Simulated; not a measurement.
# Calculations on SiNH4F

**1. Relaxation**

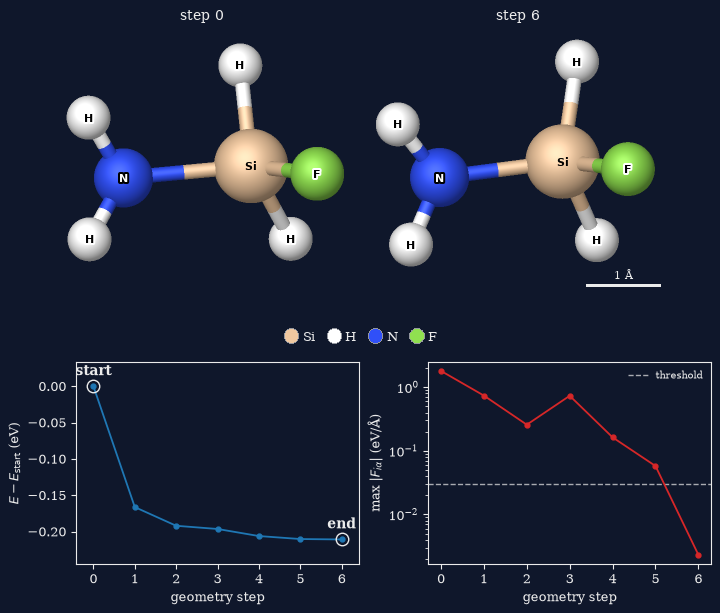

First and last geometry of a relaxation of SiNH$_{4}$F, with the history of the run. A ball-and-stick model, seen at a tilt.

The run was meant to prepare an end point of a later path (reaction) calculation, from a guessed geometry; whether the relaxed structure still is that end point isn't judged here.

Computed with RKS r2SCAN-D4/6-31G*. Set-up: no spin polarisation; force threshold 0.03 eV/Å; at most 50 steps.

> Read the history and describe the run.

It converged. The atom that moves furthest after the best rigid fit is an H atom (0.30 Å). Largest moves by element: H 0.30 Å, F 0.10 Å, Si 0.09 Å, N 0.05 Å. Some distances before and after: N–Si 1.759 → 1.710 Å, H–Si 1.455 → 1.483 Å, H–Si 1.478 → 1.483 Å. Among the angles between lasting bonds that change: H–Si–N 90.9° → 107.2°, Si–N–H 115.0° → 121.1°, H–Si–F 112.0° → 106.8°. After 6 geometry steps the energy has fallen by 0.211 eV. Largest force component: 1.8 eV/Å at the start, 0.0023 eV/Å at the end.

| step | E − E(0), eV | largest force component, eV/Å |
| --- | --- | --- |
| 0 | 0.0000 | 1.8030 |
| 1 | -0.1663 | 0.7384 |
| 2 | -0.1920 | 0.2576 |
| 3 | -0.1964 | 0.7340 |
| 4 | -0.2061 | 0.1630 |
| 5 | -0.2102 | 0.0578 |
| 6 | -0.2108 | 0.0023 |

**2. Relaxation**

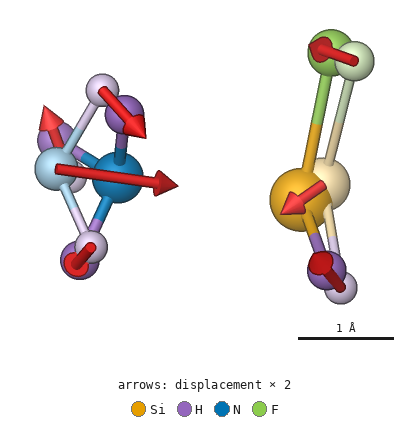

A relaxation of SiNH$_{4}$F. The starting structure is drawn faded, the final one solid; red arrows show the displacements, magnified 2 times. The two geometries are superimposed by the best rigid fit.

The picture is a ball-and-stick view, seen face on.

The run was meant to prepare an end point of a later path (reaction) calculation, from a guessed geometry; whether the relaxed structure still is that end point isn't judged here.

The calculation used an electronic-structure code, RKS r2SCAN-D4/6-31G*. (no spin polarisation; force threshold 0.03 eV/Å; at most 50 steps)

### Which element moves most?

Nitrogen: up to 0.68 Å, against 0.43 Å for hydrogen.

### What happened in the run?

Over 13 accepted moves (14 points after the start) the energy falls by 21.7 kcal/mol. The largest force component goes from 0.87 to 0.023 eV/Å. The line search rejected the trial step at point 8 of the run, counted from 0. The N atom moves most after the best rigid fit: 0.68 Å. By element the largest moves are N 0.68 Å, H 0.43 Å, F 0.40 Å, Si 0.30 Å. Near-neighbour distances that change, for instance: N–Si 3.007 → 2.084 Å, F–Si 1.632 → 1.659 Å, H–N 1.036 → 1.019 Å, H–N 1.017 → 1.022 Å.

Limits of the set-up: the start holds two separate molecules, 2.7 Å apart at their closest, whose relative position is a soft coordinate.

**3. Path**

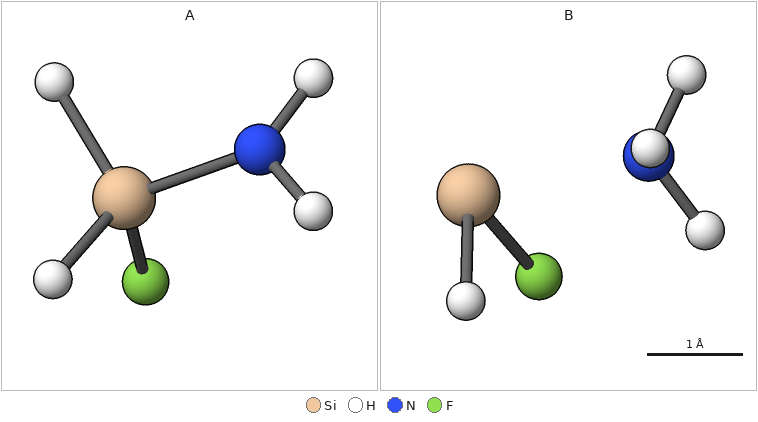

The two relaxed end points of a path for SiNH4F. Style: ball-and-stick. Shown at a tilt.

All numbers below come from RKS r2SCAN-D4/6-31G*.

Set-up: 9 movable images; climbing image; force threshold 0.05 eV/Å; iteration limit 60.

Start:
```xyz
7

Si    0.2332    0.0125    0.3059
H    -0.1322    0.3472    1.7040
N     1.9357   -0.1390    0.2508
H     2.3990   -0.5497   -0.5502
H     2.5352    0.5305    0.7169
F    -0.3903    1.1749   -0.6305
H    -0.3401   -1.2703   -0.1693
```

End:
```xyz
7

Si   -0.4742   -0.3165    0.1381
H     1.5852    0.4042    1.6381
N     1.5053    0.0043    0.7038
H     2.0723   -0.8435    0.6678
H     1.8873    0.6767    0.0361
F    -0.4798    1.2264   -0.4727
H     0.1445   -1.0457   -1.0837
```

Question: What barrier does the band find between them, and by what path?

Answer: The highest point, image 5, lies 3.20 eV above the start and 1.45 eV above the end; the end is at +1.75 eV relative to the start. A hydrogen atom shifts from one atom to another. Breaking: Si1–H2 (1.48 → 1.66 at the top → 2.65 Å). Forming: H2–N3 (2.57 → 1.36 at the top → 1.02 Å). The band converged in 15 iterations, with a climbing image at the top. At the top, the vibrational analysis gives one imaginary mode (1445i cm⁻¹), as a transition state must have.

Energies of the converged images:

```json
{"image": "0", "path (Å)": "0.00", "E (eV)": "0.000"}
{"image": "1", "path (Å)": "0.34", "E (eV)": "0.066"}
{"image": "2", "path (Å)": "0.68", "E (eV)": "0.403"}
{"image": "3", "path (Å)": "1.02", "E (eV)": "1.275"}
{"image": "4", "path (Å)": "1.36", "E (eV)": "2.514"}
{"image": "5", "path (Å)": "1.69", "E (eV)": "3.197"}
{"image": "6", "path (Å)": "2.29", "E (eV)": "2.074"}
{"image": "7", "path (Å)": "2.89", "E (eV)": "1.777"}
{"image": "8", "path (Å)": "3.49", "E (eV)": "1.781"}
{"image": "9", "path (Å)": "4.09", "E (eV)": "1.764"}
{"image": "10", "path (Å)": "4.69", "E (eV)": "1.745"}
```

The geometry at the top of the path:

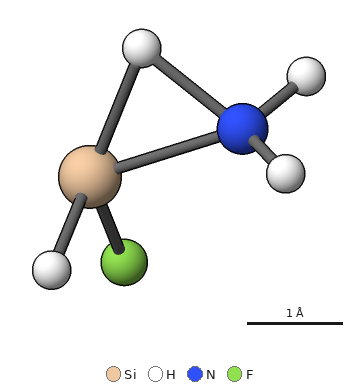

Cost: 4.8 min on 1 thread of AMD EPYC 7R43 64-Core Processor (Zen 3), with other jobs on the host, peak memory 0.12 GiB.
